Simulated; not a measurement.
**How settings change the result for random zinc-blende (Ga, In, Al)As solid solution (64 atoms)**

One fixed geometry of random zinc-blende (Ga, In, Al)As solid solution (64 atoms) is solved on a ladder of settings. A setting counts as converged where the r.m.s. difference of forces stays under 1 % of the r.m.s. force.

Main program and level: unnamed code; Kohn-Sham DFT, PBE, PAW (set soft_2), plane waves.

**1. Set-up**

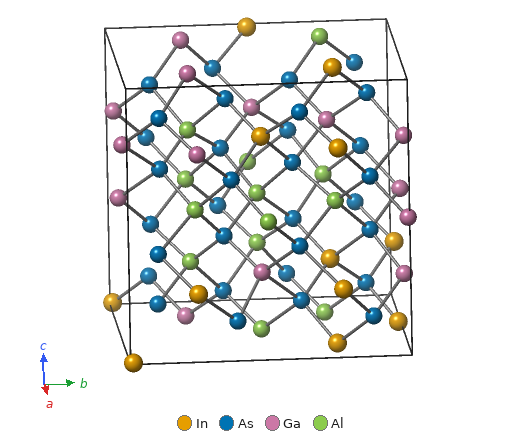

The starting structure, seen slightly off an axis (indium orange, arsenic blue, gallium pink, aluminium green). Bonds to atoms that aren't drawn are left out. Some periodic images of atoms are drawn too.

The cell holds 64 atoms: 10 In, 32 As, 11 Ga and 11 Al. Cell: a = 11.554 Å, b = 11.554 Å, c = 11.554 Å, α = 90.0°, β = 90.0°, γ = 90.0°. It derives from GaAs and InAs and AlAs. Zinc-blende lattice (a = 5.777 Å, the mean of the end members), 2 x 2 x 2 cells, metal sites filled at random with 11 Ga, 10 In, 11 Al; every coordinate displaced by a Gaussian of 0.07 Å.

What the set-up can't give: The host structure and its lattice constant were typed by rule, without a check against the phase diagram. Only the Γ point is sampled in the main run, in a cell whose shortest periodic width is 12 Å.

**2. Plane-wave single point**

The first run fixes the reference, at a cutoff of 420 eV.

The input, input.yaml:

```yaml
crystal:
  lattice:
    - [11.554, 0.0, 0.0]
    - [0.0, 11.554, 0.0]
    - [0.0, 0.0, 11.554]
  atoms:
    - { symbol: In, position: [0.99668, 0.01003, 0.00503] }
    - { symbol: As, position: [0.13133, 0.13022, 0.12628] }
    - { symbol: In, position: [0.99366, 0.24601, 0.2451] }
    - { symbol: As, position: [0.1306, 0.38014, 0.37351] }
    - { symbol: In, position: [0.24705, 0.99576, 0.24758] }
    - { symbol: As, position: [0.36699, 0.12436, 0.36609] }
    - { symbol: Ga, position: [0.23738, 0.25162, 0.00095] }
    - { symbol: As, position: [0.36393, 0.37774, 0.11576] }
    - { symbol: Ga, position: [0.98679, 0.99536, 0.49784] }
    - { symbol: As, position: [0.12726, 0.13003, 0.62804] }
    - { symbol: Ga, position: [0.99454, 0.2496, 0.75101] }
    - { symbol: As, position: [0.12411, 0.37105, 0.87016] }
    - { symbol: Ga, position: [0.25612, 0.00689, 0.75666] }
    - { symbol: As, position: [0.36487, 0.12958, 0.87116] }
    - { symbol: Al, position: [0.26161, 0.25804, 0.5021] }
    - { symbol: As, position: [0.38345, 0.37537, 0.63698] }
    - { symbol: In, position: [0.00411, 0.50353, 0.98883] }
    - { symbol: As, position: [0.1241, 0.62057, 0.11753] }
    - { symbol: In, position: [0.99557, 0.76105, 0.24674] }
    - { symbol: As, position: [0.11283, 0.86942, 0.36621] }
    - { symbol: Al, position: [0.25517, 0.50878, 0.26268] }
    - { symbol: As, position: [0.37389, 0.6299, 0.371] }
    - { symbol: Al, position: [0.24671, 0.7447, 0.99978] }
    - { symbol: As, position: [0.36484, 0.88475, 0.12772] }
    - { symbol: Al, position: [0.99901, 0.49826, 0.50027] }
    - { symbol: As, position: [0.1308, 0.63361, 0.63794] }
    - { symbol: In, position: [0.99087, 0.75111, 0.75792] }
    - { symbol: As, position: [0.1159, 0.87547, 0.87232] }
    - { symbol: Ga, position: [0.24451, 0.49849, 0.75042] }
    - { symbol: As, position: [0.38323, 0.62553, 0.87637] }
    - { symbol: Al, position: [0.24804, 0.74775, 0.50115] }
    - { symbol: As, position: [0.37091, 0.87346, 0.62635] }
    - { symbol: In, position: [0.51001, 0.98679, 0.01516] }
    - { symbol: As, position: [0.62936, 0.12645, 0.13415] }
    - { symbol: Al, position: [0.49777, 0.25373, 0.2549] }
    - { symbol: As, position: [0.62519, 0.36589, 0.37216] }
    - { symbol: Ga, position: [0.76456, 0.99344, 0.24453] }
    - { symbol: As, position: [0.87031, 0.11419, 0.36759] }
    - { symbol: Ga, position: [0.75959, 0.23719, 0.99429] }
    - { symbol: As, position: [0.87221, 0.39219, 0.11622] }
    - { symbol: Ga, position: [0.49859, 0.00216, 0.4948] }
    - { symbol: As, position: [0.62532, 0.14172, 0.62185] }
    - { symbol: Al, position: [0.51256, 0.25075, 0.73586] }
    - { symbol: As, position: [0.62026, 0.37916, 0.8683] }
    - { symbol: Ga, position: [0.7521, 0.00063, 0.74278] }
    - { symbol: As, position: [0.87146, 0.12504, 0.86057] }
    - { symbol: Al, position: [0.74487, 0.25662, 0.49666] }
    - { symbol: As, position: [0.87516, 0.37773, 0.62919] }
    - { symbol: Al, position: [0.50514, 0.50111, 0.00403] }
    - { symbol: As, position: [0.63161, 0.63591, 0.13041] }
    - { symbol: In, position: [0.50097, 0.7497, 0.24936] }
    - { symbol: As, position: [0.62948, 0.88432, 0.3785] }
    - { symbol: Ga, position: [0.75551, 0.48945, 0.26486] }
    - { symbol: As, position: [0.87716, 0.61663, 0.38194] }
    - { symbol: In, position: [0.74689, 0.75296, 0.99678] }
    - { symbol: As, position: [0.8705, 0.87513, 0.11836] }
    - { symbol: Al, position: [0.49486, 0.49442, 0.4951] }
    - { symbol: As, position: [0.62464, 0.61374, 0.63023] }
    - { symbol: Ga, position: [0.50078, 0.74635, 0.75378] }
    - { symbol: As, position: [0.61555, 0.88259, 0.87185] }
    - { symbol: In, position: [0.74918, 0.49357, 0.75599] }
    - { symbol: As, position: [0.88022, 0.62414, 0.86822] }
    - { symbol: Al, position: [0.75323, 0.75396, 0.5153] }
    - { symbol: As, position: [0.88247, 0.87, 0.62774] }
kpoints:
  mp_grid: { grid: [1, 1, 1] }
hamiltonian:
  xc: pbe
scf:
  occupations: { method: gaussian, width: 0.025 }
output:
  forces: true
  stress: true
  populations: true
  dos:
    method: { smearing: { sigma: 0.15 } }
    de: 0.1
    projected: { site_lists: { Al: [Al], As: [As], Ga: [Ga], In: [In] } }
  eigenvalues: true
  write_density: true
  write_potential: true
  volumetric_format: npy
```

On the command line:

```sh
dft run input.yaml --threads 8 --pin off --max-ram 15872MiB --backend cpu --events-out ev --progress --plain --runs-dir out
```

Numbers of over 12 decimals in the logs are rounded to 6 here.

The log of the run:

```text
Engine: dft, x86_64-unknown-linux-gnu
Pseudopotentials: kind: paw
Pseudopotential: In, paw, valence charge 13, recommended cutoff 420 eV (normal), In.paw
Pseudopotential: As, paw, valence charge 15, recommended cutoff 420 eV (normal), As.paw
Pseudopotential: Ga, paw, valence charge 13, recommended cutoff 420 eV (normal), Ga.paw
Pseudopotential: Al, paw, valence charge 3, recommended cutoff 420 eV (normal), Al.paw
[... 5 lines on functional and potentials left out ...]
Crystal: 64 atoms, lattice volume = 1542.400 Å³
Basis set: ecut = 420 eV, 30095 PW (Γ), exchange–correlation on 160×160×160 points (8 copies of the dense FFT grid, shifted against one another)
Bands: 472, of which v1, the nominal top of the filled ones, is band 393 counted from 1 (392 counted from 0)
Symmetry: 1 space group operations
Space group: P1 (ITA 1), of the structure as read, at distance tolerance 1.2e-4 Å
k-points: 1
[... 9 lines on functional and potentials left out ...]
Initial density: superposition of atomic densities (neutral atoms: chi_scale 0, normalization atom), corrected by the library's trained network
Initial wavefunctions: pseudopotential atomic-orbital guess
Functional: x = pbe(κ = 0.804, μ = 0.219515), c = pbe(β = 0.066725)
SCF iter   1: F=—  HF=-258908.543338 eV  |F-HF|=—  |Δ(HF+E_count)|=         —  Δρ=1.61e-3  dr2=6.99e-2  ethr=1.77e-3  ⟨swp⟩=6.0  Hψ=1834  notcnv=0  defer=20
preconditioner: auto → Resta (q_TF=auto, 2.438 Å⁻¹)  ε∞=3.4  [insulator: Δε(μ)=0.382 eV  Ē_g=13.042 eV  σ=0.025 eV  W_gap=1.00  n_scr=388 (ndim 8)  ℏωp=20.4 eV  f_vac=0.053  D(μ)=0.00/eV (n_scr^D=0)  ε∞_Penn≈3.4]
SCF iter   2: F=—  HF=-258908.524363 eV  |F-HF|=—  |Δ(HF+E_count)|=   1.90e-2  Δρ=8.67e-4  dr2=1.22e-2  ethr=8.90e-6  ⟨swp⟩=2.0  Hψ=914  notcnv=0  defer=71
SCF iter   3: F=—  HF=-258908.524635 eV  |F-HF|=—  |Δ(HF+E_count)|=   2.72e-4  Δρ=2.89e-4  dr2=2.06e-3  ethr=1.55e-6  ⟨swp⟩=2.0  Hψ=794  notcnv=0  defer=71
SCF iter   4: F=—  HF=-258908.524565 eV  |F-HF|=—  |Δ(HF+E_count)|=   7.00e-5  Δρ=1.12e-4  dr2=2.32e-4  ethr=2.62e-7  ⟨swp⟩=2.0  Hψ=794  notcnv=0  defer=71
SCF iter   5: F=—  HF=-258908.524739 eV  |F-HF|=—  |Δ(HF+E_count)|=   1.75e-4  Δρ=4.45e-5  dr2=3.19e-5  ethr=2.96e-8  ⟨swp⟩=2.0  Hψ=698  notcnv=0  defer=71
SCF iter   6: F=—  HF=-258908.524637 eV  |F-HF|=—  |Δ(HF+E_count)|=   1.02e-4  Δρ=1.94e-5  dr2=7.87e-6  ethr=4.06e-9  ⟨swp⟩=2.0  Hψ=784  notcnv=0  defer=71
SCF iter   7: F=—  HF=-258908.524644 eV  |F-HF|=—  |Δ(HF+E_count)|=   6.56e-6  Δρ=6.73e-6  dr2=8.27e-7  ethr=1.00e-9  ⟨swp⟩=2.0  Hψ=634  notcnv=0  defer=71
SCF iter   8: F=-258908.524646 eV  HF=-258908.524646 eV  |F-HF|=1.02e-8  |Δ(HF+E_count)|=   1.60e-6  Δρ=1.80e-6  dr2=8.10e-8  ethr=1.27e-11  ⟨swp⟩=14.0  Hψ=4038  notcnv=0
SCF 1 converged in 8 iterations: F = -258908.524646 eV  dr2 = 8.10e-8
  greatest PAW one-centre occupation: 0.999 electrons in one spin orbital (limit 2), on the As atom at site 19 (counted from 0), in its partial waves of l = 2
SCF converged after 8 iterations
Free energy (F): -258908.524646 eV
Harris-Foulkes:  -258908.524646 eV  (|F-HF|=1.02e-8)
Internal energy: -258908.524646 eV  (E = F + TS)
E sigma→0 (E₀):  -258908.524646 eV
Fermi energy:    7.976140 eV
--- Per-component energies (eV) ---
  E_band       = -9501.203714
  E_kinetic    = 7308.874051
  E_local      = -106354.030042  (includes V_loc(G=0)·N_el)
  E_nonlocal   = -12987.975985
  E_hartree    = 53626.091236
  E_xc         = -5892.960918
  E_vxc        = -4498.632861  (∫ρ·V_xc dr)
  E_paw        = -127323.843146  (= ΣΔE_a)
  E_vpaw       = -221.590110  (= ΣTr[D̂ρ^β])
  E_aug_tail   = -0.000819  (compensation charges beyond the density's cutoff)
  E_ewald      = -67284.679023
  E_smearing   = -0.000000  (= −TS)
  E_closure    = -0.000000  (closes the sum)
  Σ components = -258908.524646   (vs F -258908.524646, Δ=0.00e0)
--- Forces (eV/Å), atoms counted from 1 ---
  atom   1  In     0.41356609    -0.13279789    -0.82311284
  atom   2  As    -0.17971298     0.46471031    -0.60697230
  atom   3  In     0.05773388     1.35144657     0.16330553
  atom   4  As     0.06495465     0.02594061     0.90184676
  atom   5  In    -1.48394932     0.62173203     1.29919432
  atom   6  As     1.44988948     1.25816091     1.71933141
  atom   7  Ga     0.99966908    -0.00216804    -0.81729908
  atom   8  As     0.92640035     0.30770902     1.15304301
  atom   9  Ga     1.39731243     0.65159594     0.07666679
  atom  10  As    -0.24746332    -0.36959309    -0.68262289
  atom  11  Ga     0.74970436     0.14476991    -0.82127186
  atom  12  As     0.31770714    -0.72329073    -0.67378143
  atom  13  Ga    -1.15429429    -0.84866384    -0.75257134
  atom  14  As     1.60954732     0.80504219     0.71614281
[...]
atom  63  Al    -0.91833622    -0.89226928    -0.96021394
  atom  64  As    -1.80212999     1.73228107    -1.12443363
  max |Σ_I F_I| component: 3.80e-5 eV/Å
--- Stress (GPa, compression-positive) ---
        5.416938       0.791511      -0.506461
        0.791511       5.168423       0.332430
       -0.506461       0.332433       5.309839
  P = ⅓ Tr σ = 5.2984 GPa (52.984 kbar)
--- Band table (eV) ---
  k-point 0: bands = ["-27.6206", "-27.6170", "-27.6011", "-27.5999", [... 456 levels ...], "12.8916", "12.9284", "12.9479", "12.9746", "13.0199", "13.0271", "13.0655", "13.0821", "13.1019", "13.1159", "13.1211", "13.1593"]
--- Löwdin populations: 64 sites ---
  site symbol       q [e]
     0     In     12.6796
     1     As     15.2072
     2     In     12.6797
[...]
63     As     15.1657
  spilling = 0.001848 (of n_electrons = 786.000000)
```

Wall time 7.2 s (8 threads of AMD EPYC 9R45, shared host); peak memory 2.4 GiB.

Reading the cycles: dr2 is the Hartree energy of the density residual (eV), the measure of convergence; HF is the Harris–Foulkes estimate of the energy, which meets the free energy F at convergence.

Read from the output:

```
free energy                                      : -258908.5246 eV
free energy per atom                             : -4045.4457 eV/atom
SCF cycles                                       : 8
pressure                                         : 5.298 GPa
r.m.s. force component                           : 1.095 eV/Å
longest force                                    : 4.392 eV/Å
Fermi energy                                     : 7.976 eV
gap (highest filled to lowest empty level) : 0.3472 eV
spilling of the projection                       : 0.001848
```

The r.m.s. force component of 1.1 eV/Å and the pressure of 5.3 GPa set the scale for the differences below.

**3. Functional BLYP**

BLYP pairs Becke exchange with LYP correlation, a common choice for molecules and liquids; it tends to underbind solids.

This step: Kohn-Sham DFT, BLYP, PAW (set soft_2), plane waves.

input.yaml, the sections that differ from step 2:

```yaml
hamiltonian:
  xc: blyp
output:
  forces: true
  stress: true
  populations: true
  dos:
    method: { smearing: { sigma: 0.08 } }
    de: 0.1
    projected: { site_lists: { Al: [Al], As: [As], Ga: [Ga], In: [In] } }
  eigenvalues: true
# crystal, kpoints, scf: as in step 2
```

The log of the run:

```text
[...]
Crystal: 64 atoms, lattice volume = 1542.400 Å³
Basis set: ecut = 420 eV, 30095 PW (Γ), exchange–correlation on 160×160×160 points (8 copies of the dense FFT grid, shifted against one another)
Bands: 472, of which v1, the nominal top of the filled ones, is band 393 counted from 1 (392 counted from 0)
Symmetry: 1 space group operations
[...]
k-points: 1
[...]
SCF iter   1: F=—  HF=-259553.950784 eV  |F-HF|=—  |Δ(HF+E_count)|=         —  Δρ=5.68e-3  dr2=7.63e-1  ethr=1.77e-3  ⟨swp⟩=6.0  Hψ=1830  notcnv=0  defer=15
[...]
SCF iter   8: F=—  HF=-259553.666526 eV  |F-HF|=—  |Δ(HF+E_count)|=   3.43e-6  Δρ=4.58e-6  dr2=7.58e-7  ethr=4.30e-10  ⟨swp⟩=2.0  Hψ=795  notcnv=0  defer=70
SCF iter   9: F=-259553.666526 eV  HF=-259553.666526 eV  |F-HF|=6.24e-8  |Δ(HF+E_count)|=   2.75e-8  Δρ=1.62e-6  dr2=3.99e-8  ethr=1.27e-11  ⟨swp⟩=10.0  Hψ=2832  notcnv=0
SCF 1 converged in 9 iterations: F = -259553.666526 eV  dr2 = 3.99e-8
[...]
SCF converged after 9 iterations
Free energy (F): -259553.666526 eV
[...]
Internal energy: -259553.666526 eV  (E = F + TS)
E sigma→0 (E₀):  -259553.666526 eV
Fermi energy:    8.336174 eV
[...]
Σ components = -259553.666526   (vs F -259553.666526, Δ=0.00e0)
--- Forces (eV/Å), atoms counted from 1 ---
  atom   1  In     0.42698771    -0.12990227    -0.85640930
  atom   2  As    -0.17979598     0.48208119    -0.63217699
  atom   3  In     0.06247334     1.39454145     0.17888914
  atom   4  As     0.11722399     0.08824594     0.98286646
[...]
atom  64  As    -1.91944011     1.70238903    -1.22164216
  max |Σ_I F_I| component: 1.32e-5 eV/Å
--- Stress (GPa, compression-positive) ---
        8.461826       0.794706      -0.524597
        0.794705       8.216581       0.320044
       -0.524595       0.320035       8.346926
  P = ⅓ Tr σ = 8.3418 GPa (83.418 kbar)
--- Band table (eV) ---
[...]
--- Löwdin populations: 64 sites ---
  site symbol       q [e]
     0     In     12.6682
     1     As     15.2166
     2     In     12.6709
[...]
63     As     15.1774
  spilling = 0.001946 (of n_electrons = 786.000000)
```

The job ended after 7 s (8 threads; peak memory 2.4 GiB).

Forces differ from the reference by 53 meV/Å r.m.s., 4.8 % of their size; the pressure by +3.0 GPa and the gap by -0.085 eV.

**4. Cutoff 200 eV**

The basis is cut, and this run measures the price in accuracy. It goes from 420 to 200 eV.

This step: Kohn-Sham DFT, PBE, PAW (set soft_2), plane waves.

input.yaml: that of step 3 with these lines changed.

```diff
@@ -10,3 +10,3 @@
 hamiltonian:
-  xc: blyp
+  xc: pbe
 scf:
@@ -18,3 +18,3 @@
   dos:
-    method: { smearing: { sigma: 0.08 } }
+    method: { smearing: { sigma: 0.15 } }
     de: 0.1
@@ -22 +22,3 @@
   eigenvalues: true
+basis:
+  ecutwfc: "200 eV"
```

The log of the run:

```text
Warning: basis.ecutwfc = 200 eV is below the records' recommended 420 eV, and the density's cutoff is lower with it unless basis.ecutrho_ratio is high enough to keep the records' density cutoff: compare with a run at a higher cutoff
[...]
Crystal: 64 atoms, lattice volume = 1542.400 Å³
Basis set: ecut = 200 eV, 9843 PW (Γ), exchange–correlation on 108×108×108 points (8 copies of the dense FFT grid, shifted against one another)
Bands: 472, of which v1, the nominal top of the filled ones, is band 393 counted from 1 (392 counted from 0)
Symmetry: 1 space group operations
[...]
k-points: 1
[...]
SCF iter   1: F=—  HF=-258639.311382 eV  |F-HF|=—  |Δ(HF+E_count)|=         —  Δρ=4.82e-2  dr2=1.69e1  ethr=1.77e-3  ⟨swp⟩=6.0  Hψ=1644  notcnv=0
[...]
SCF iter  11: F=-258574.139107 eV  HF=-258574.139107 eV  |F-HF|=6.40e-10  |Δ(HF+E_count)|=   9.72e-9  Δρ=6.10e-7  dr2=1.52e-8  ethr=1.27e-11  ⟨swp⟩=3.0  Hψ=997  notcnv=0
SCF 1 converged in 11 iterations: F = -258574.139107 eV  dr2 = 1.52e-8
[...]
SCF converged after 11 iterations
Free energy (F): -258574.139107 eV
[...]
Internal energy: -258574.139091 eV  (E = F + TS)
E sigma→0 (E₀):  -258574.139099 eV
Entropy (-TS):   -0.000016 eV (-0.000 meV/atom)
Fermi energy:    7.753805 eV
[...]
--- Forces (eV/Å), atoms counted from 1 ---
  atom   1  In     0.31338113    -0.01720416    -0.63786821
  atom   2  As    -0.23293455     0.43037337    -0.54961993
  atom   3  In     0.05416257     1.06096018     0.11611916
  atom   4  As     0.07542037     0.09686458     1.00543372
  atom   5  In    -1.79360384     0.86380335     1.59908928
  atom   6  As     1.40112812     1.15402521     1.61961872
  atom   7  Ga     0.99508896     0.11516130    -0.78872932
  atom   8  As     0.83900632     0.20822077     1.08946409
  atom   9  Ga     1.17612675     0.66525262     0.05614741
  atom  10  As    -0.25035064    -0.26881098    -0.57277551
  atom  11  Ga     0.77934597     0.14926573    -0.88190917
  atom  12  As     0.34339746    -0.77828262    -0.65956605
  atom  13  Ga    -1.08422038    -0.86796656    -0.78799002
  atom  14  As     1.74645160     0.82728558     0.87333594
[...]
atom  63  Al    -0.96308977    -0.92526531    -0.99380799
  atom  64  As    -1.78313427     1.94139555    -1.14911836
  max |Σ_I F_I| component: 7.99e-5 eV/Å
--- Stress (GPa, compression-positive) ---
        6.940738       0.854643      -0.523483
        0.854643       6.687289       0.376562
       -0.523484       0.376566       6.874698
  P = ⅓ Tr σ = 6.8342 GPa (68.342 kbar)
--- Band table (eV) ---
[...]
--- Löwdin populations: 64 sites ---
  site symbol       q [e]
     0     In     12.6004
     1     As     15.2425
     2     In     12.6007
[...]
63     As     15.1959
  spilling = 0.002874 (of n_electrons = 786.000000)
```

Run time: 3.3 s. Hardware: 8 threads; peak memory 1.2 GiB; 22 s of CPU time.

The program notes that the cutoff lies under the one recommended for these potentials.

Forces differ from the reference by 117 meV/Å r.m.s., 11 % of their size, far over a tolerance of 1 %; the energy by +5225 meV/atom, the pressure by +1.5 GPa and the gap by -0.21 eV. The setting is coarser than the default on purpose.

[end of part 1 of 3]

[Logs are printed without paths, hosts, clocks, repeated set-up lines and the standing remarks that a program may print on its own settings, such as how far it seeks lower states.]

[Hosts, paths, dates, database ids (printed as entryN), source tags and the programs' standing remarks are cut or masked in the printed files.]
